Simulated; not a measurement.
# Calculations on C₂H₃FOSi

### Relaxation

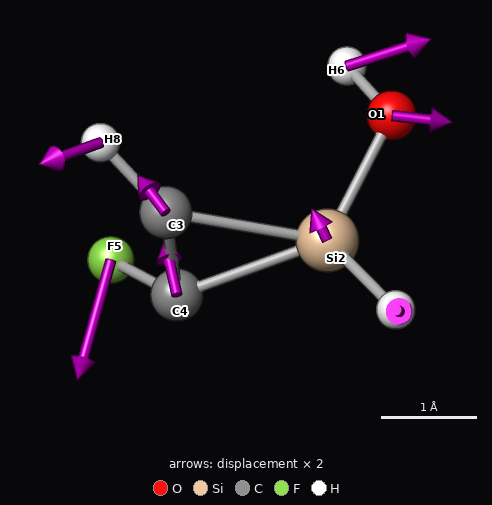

A relaxation of C₂H₃FOSi. The starting structure is drawn; purple arrows show the displacements, magnified 2 times. The two geometries are superimposed by the best rigid fit.

A ball-and-stick model, seen from a free direction.

The run was meant to prepare an end point of a later path (torsion) calculation, from a guessed geometry; whether the relaxed structure still is that end point isn't judged here.

The calculation used RKS PBE0-D4/def2-SVP.

Input
```yaml
crystal:
  periodic: [false, false, false]
  atoms:
    - { symbol: O, position_ang: [-1.1469, 1.1623, 0.654] }
    - { symbol: Si, position_ang: [0.2875, 0.497, 0.7038] }
    - { symbol: C, position_ang: [0.2658, -1.1295, -0.0238] }
    - { symbol: C, position_ang: [1.0256, -0.2421, -0.7582] }
    - { symbol: F, position_ang: [0.6735, -0.1356, -2.0752] }
    - { symbol: H, position_ang: [-1.65, 1.1665, -0.2145] }
    - { symbol: H, position_ang: [0.9921, 0.4816, 2.0266] }
    - { symbol: H, position_ang: [-0.3555, -1.8572, -0.3685] }
basis:
  gaussian: { orbitals: def2-SVP }
hamiltonian:
  xc: pbe0
  dispersion: d4
relax:
  f_tol: 0.015
  max_steps: 40
output:
  orbitals: {}
```

Command:
```bash
dft run input.yaml --threads 1 --pin off --max-ram 2048MiB --backend cpu --events-out ev --progress --plain --runs-dir out
```

Which element moves most?

Fluorine: up to 0.67 Å, against 0.49 Å for hydrogen.

What did the optimiser do to the structure, and how much energy did it gain?

Over 10 geometry steps the energy falls by 162.6 kJ/mol. Largest force component: 3.6 eV/Å at the start, 0.0012 eV/Å at the end. The largest move after the best rigid fit is that of F5, 0.67 Å. By element the largest moves are F 0.67 Å, H 0.49 Å, C 0.33 Å, O 0.33 Å, Si 0.19 Å. Among the contacts that change: C3–H8 1.017 → 1.094 Å, O1–Si2 1.582 → 1.655 Å, C4–F5 1.367 → 1.318 Å, Si2–C3 1.782 → 1.823 Å. Among the angles between lasting bonds that change: Si2–C4–F5 130.2° → 157.4°, C3–C4–F5 114.9° → 133.5°, O1–Si2–C3 111.1° → 125.2°. The run took 43 s on 1 thread of Arm Neoverse V1, on a shared host, peak memory 0.17 GiB.

### Relaxation

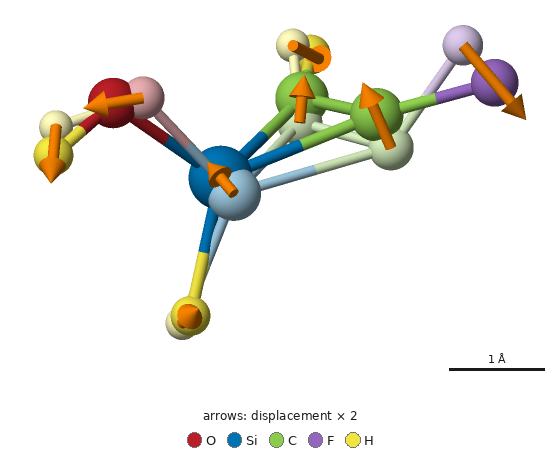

A relaxation of C$_{2}$H$_{3}$FOSi. The starting structure is drawn faded, the final one solid; orange arrows show the displacements, magnified 2 times. The two geometries are superimposed by the best rigid fit.

A ball-and-stick model, seen at a tilt.

The run was meant to prepare an end point of a later path (torsion) calculation, from a guessed geometry; whether the relaxed structure still is that end point isn't judged here.

The calculation used RKS PBE0-D4/def2-SVP.

Input
```yaml
crystal:
  periodic: [false, false, false]
  atoms:
    - { symbol: O, position_ang: [-1.1469, 1.1623, 0.654] }
    - { symbol: Si, position_ang: [0.2875, 0.497, 0.7038] }
    - { symbol: C, position_ang: [1.47243, 1.58397, 1.47179] }
    - { symbol: C, position_ang: [1.24326, 0.45046, 2.22461] }
    - { symbol: F, position_ang: [0.86, 0.68503, 3.51608] }
    - { symbol: H, position_ang: [-1.65, 1.1665, -0.2145] }
    - { symbol: H, position_ang: [0.82872, -0.06544, -0.57575] }
    - { symbol: H, position_ang: [1.60744, 2.53722, 1.7996] }
basis:
  gaussian: { orbitals: def2-SVP }
hamiltonian:
  xc: pbe0
  dispersion: d4
relax:
  f_tol: 0.015
  max_steps: 40
```

Command:
```bash
dft run input.yaml --threads 1 --pin off --max-ram 2048MiB --backend cpu --events-out ev --progress --plain --runs-dir out
```

**What did the optimiser do to the structure, and how much energy did it gain?**

The atom that moves furthest after the best rigid fit is F5 (0.52 Å). By element the largest moves are F 0.52 Å, H 0.46 Å, C 0.39 Å, O 0.32 Å, Si 0.25 Å. Some distances before and after: C3–H8 1.017 → 1.093 Å, O1–Si2 1.582 → 1.657 Å, C4–F5 1.367 → 1.317 Å, O1–H6 1.004 → 0.962 Å. Bond angles that change, for instance: Si2–C4–F5 130.2° → 157.4°, C3–C4–F5 114.9° → 133.6°, C3–Si2–H7 110.9° → 124.0°. Among other motions, torsion angles change about O1–Si2 by about 20°. The energy falls by 1.597 eV in 8 accepted moves (9 points after the start). The largest force component goes from 4.2 to 0.0088 eV/Å. The line search rejected the trial step at point 4 of the run, counted from 0.

### Path

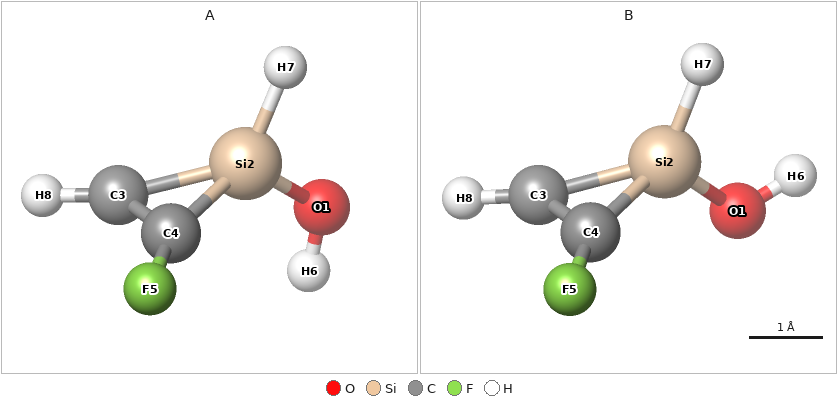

The two relaxed end points of a path for C$_{2}$H$_{3}$FOSi. The picture is a ball-and-stick view, seen from a free direction.

These are results of an electronic-structure code, RKS PBE0-D4/def2-SVP, not measurements.

Input file:
```yaml
crystal:
  periodic: [false, false, false]
  atoms:
    - { symbol: O, position_ang: [-1.148998, 1.41566, 0.869827] }
    - { symbol: Si, position_ang: [0.137122, 0.395685, 0.656479] }
    - { symbol: C, position_ang: [0.079251, -1.199444, -0.224497] }
    - { symbol: C, position_ang: [0.727911, -0.249842, -0.919067] }
    - { symbol: F, position_ang: [1.318039, -0.231786, -2.097434] }
    - { symbol: H, position_ang: [-1.841454, 1.3911, 0.201755] }
    - { symbol: H, position_ang: [0.997504, 0.674223, 1.826676] }
    - { symbol: H, position_ang: [-0.177275, -2.252596, -0.369539] }
basis:
  gaussian: { orbitals: def2-SVP }
hamiltonian:
  xc: pbe0
  dispersion: d4
neb:
  order_check: false
  images: 5
  f_tol: 0.05
  max_iterations: 60
  initial_path: idpp
  final_atoms:
    - { symbol: O, position_ang: [-1.43477408, 1.20358618, 0.40375991] }
    - { symbol: Si, position_ang: [-0.01172727, 0.35815912, 0.48216214] }
    - { symbol: C, position_ang: [0.15292059, -1.28472277, -0.26962302] }
    - { symbol: C, position_ang: [0.78664666, -0.32976323, -0.97127071] }
    - { symbol: F, position_ang: [1.46769153, -0.33070841, -2.09855961] }
    - { symbol: H, position_ang: [-1.56292614, 1.89277797, 1.06185889] }
    - { symbol: H, position_ang: [0.71950124, 0.79262236, 1.7034914] }
    - { symbol: H, position_ang: [-0.02523253, -2.35895122, -0.367619] }
```

Launched with:
```bash
dft run input.yaml --threads 1 --pin off --max-ram 2048MiB --backend cpu --events-out ev --progress --plain --runs-dir out
```

### Predict the minimum-energy path and its barrier.

Forward barrier 0.135 eV, backward barrier 0.061 eV, with image 3 at the top; the reaction energy is +0.074 eV. The motion is a rotation about the O1–Si2 bond by about 175°. No bond forms or breaks between the ends. Among the angles between lasting bonds that change up to the highest image: O1–Si2–H7 103.5° → 108.5°, O1–Si2–C3 125.2° → 121.8°. The band is converged.

Energies of the converged images:

```csv
image,path (Å),E (eV)
0,0.00,0.000
1,0.32,0.027
2,0.64,0.100
3,0.96,0.135
4,1.27,0.116
5,1.57,0.086
6,1.87,0.074
```

The geometry at the top of the path:

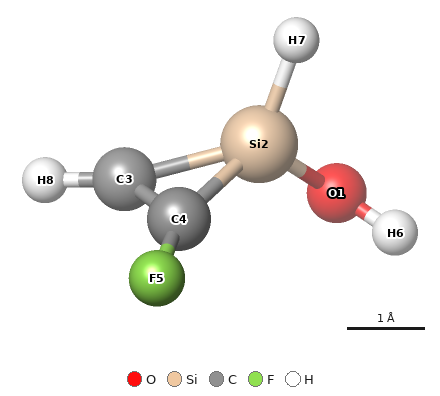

The run took 3.3 min on 1 thread of Arm Neoverse V1 (shared host), peak memory 0.17 GiB.
